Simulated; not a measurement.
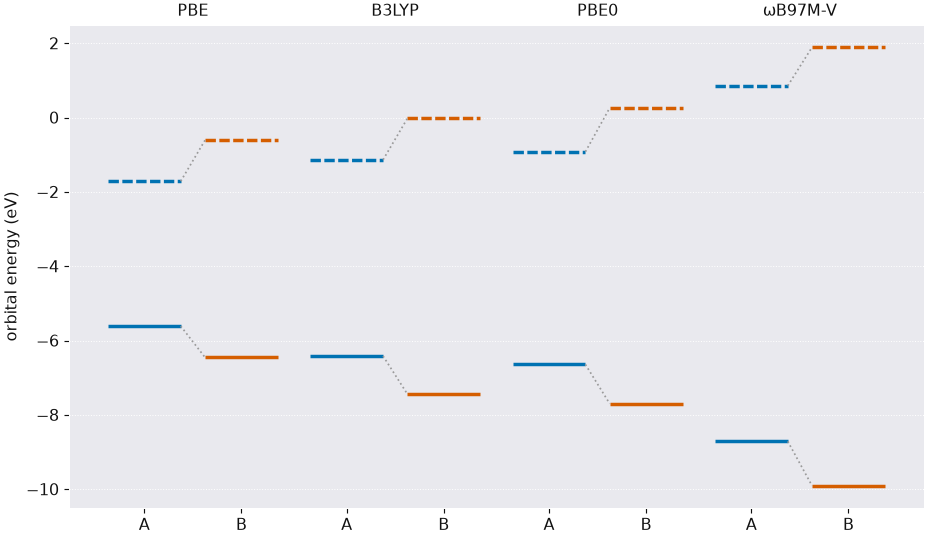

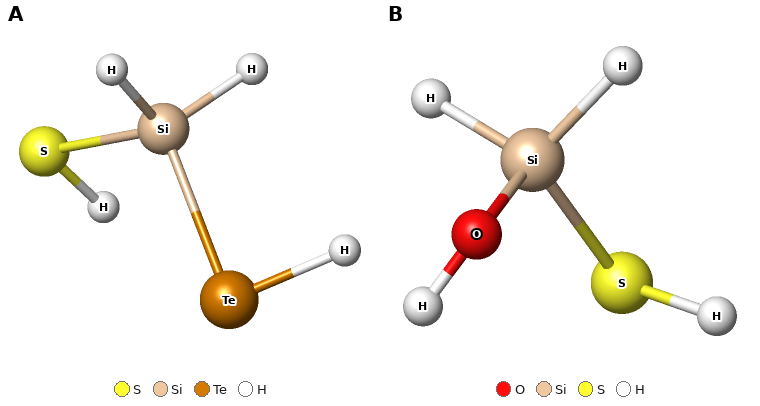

One change: A, SiH₄TeS (SMILES S[SiH2][TeH]), becomes B, SiH₄SO (SMILES O[SiH2]S). TeH on Si is replaced by OH. HOMO (solid) and LUMO (dashed) computed in def2-TZVPP at PBE0-D4/def2-TZVP geometries, both minima by their frequencies, gas phase. Empty levels above zero depend strongly on the basis.

Q: What does the change do to HOMO and LUMO?

A: PBE: the HOMO falls by 0.84 eV, the LUMO rises by 1.10 eV, and the separation goes from 3.90 to 5.84 eV. B3LYP: the HOMO falls by 1.02 eV, the LUMO rises by 1.11 eV, and the separation goes from 5.28 to 7.42 eV. PBE0: the HOMO falls by 1.06 eV, the LUMO rises by 1.18 eV, and the separation goes from 5.73 to 7.96 eV. ωB97M-V: the HOMO falls by 1.20 eV, the LUMO rises by 1.04 eV, and the separation goes from 9.57 to 11.80 eV.

Q: Do the functionals agree on the effect?

A: They agree on the direction for both levels; the HOMO shift lies between −1.20 and −0.84 eV and the LUMO shift between 1.04 and 1.18 eV, while the separations themselves differ by up to 6.0 eV between functionals.

Caveats: core potentials past krypton; spin-orbit coupling is left out, and with Te it can shift these values.
